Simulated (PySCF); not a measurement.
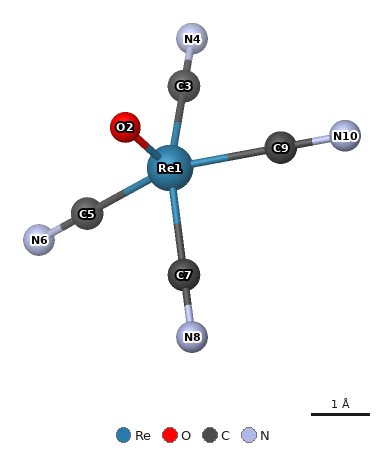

This is the input geometry for a relaxation of ReC₄N₄O (charge +1). Style: ball-and-stick. Shown at a tilt.

All numbers below come from PySCF, RKS BP86, Re def2-SVP with ECP60, O def2-SVP, C def2-SVP, N def2-SVP; non-relativistic Hamiltonian with scalar-relativistic core potentials; density fitting.

Input
```
mol = gto.M(atom='''
Re    -0.00000    -0.00000     0.12644
O     -0.00000    -0.00000     1.60644
C      1.96130    -0.00000    -0.33116
N      3.10070    -0.00000    -0.59696
C      0.00000     1.96130    -0.33116
N      0.00000     3.10070    -0.59696
C     -1.96130     0.00000    -0.33116
N     -3.10070     0.00000    -0.59696
C     -0.00000    -1.96130    -0.33116
N     -0.00000    -3.10070    -0.59696''',
    basis={'Re': 'def2-SVP', 'O': 'def2-SVP', 'C': 'def2-SVP', 'N': 'def2-SVP'},
    ecp={'Re': 'def2-SVP'},
    charge=1, spin=0)
mf = dft.RKS(mol, xc='B88,P86')
mf.grids.atom_grid = (50, 194)  # f atoms: at least (60, 302), unpruned
mf = mf.density_fit()  # Re def2-universal-JKFIT, O def2-universal-JKFIT, C def2-universal-JKFIT, N def2-universal-JKFIT
mf.conv_tol = 1e-08; mf.max_cycle = 55
mf.kernel(dm0)
# quasi-Newton relaxation in Cartesian coordinates to a largest gradient under 0.00045 Eh/bohr, steps kept in the point group
```

Command:
```bash
OMP_NUM_THREADS=4 python run.py
```

Q: Predict the outcome.

A: The atom that moves furthest after the best rigid fit is O2 (0.36 Å). Largest moves by element: O 0.36 Å, Re 0.16 Å, N 0.08 Å, C 0.07 Å. Some distances before and after: Re1–O2 1.480 → 1.677 Å, C3–N4 1.170 → 1.192 Å, Re1–C3 2.014 → 2.032 Å. Bond angles that change, for instance: C3–Re1–C7 153.7° → 141.3°, O2–Re1–C3 103.1° → 109.4°, Re1–C3–N4 180.0° → 174.7°. Over 11 geometry steps the energy falls by 1.934 eV. Largest force component: 19 eV/Å at the start, 0.0076 eV/Å at the end. The forces were under the threshold at step 7 (counted from 0), but the run went on from there.

History of the run:

```
step  E − E(0), eV  largest force component, eV/Å
   0        0.0000                        19.4875
   1       -1.3841                         7.1695
   2       -1.7514                         3.6898
   3       -1.8849                         1.2631
   4       -1.9120                         0.5284
   5       -1.9319                         0.2627
   6       -1.9339                         0.0516
   7       -1.9340                         0.0153
   8       -1.9341                         0.0474
   9       -1.9342                         0.0565
  10       -1.9343                         0.0320
  11       -1.9343                         0.0076
```

The structure at the end:

```xyz
10

Re    0.0000    0.0000    0.2885
O     0.0000    0.0000    1.9657
C     1.9174    0.0000   -0.3849
N     3.0738    0.0000   -0.6736
C     0.0000    1.9174   -0.3849
N     0.0000    3.0738   -0.6736
C    -1.9174    0.0000   -0.3849
N    -3.0738    0.0000   -0.6736
C     0.0000   -1.9174   -0.3849
N     0.0000   -3.0738   -0.6736
```

After the run, drawn alike:

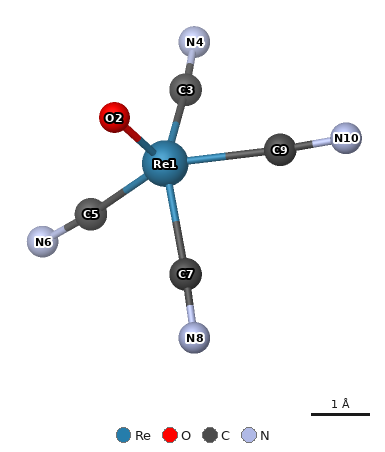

The PySCF run behind this (10 atoms in its input) took 70 s of wall time on 4 threads of Arm Neoverse V1. The host was shared, so the time is rough.
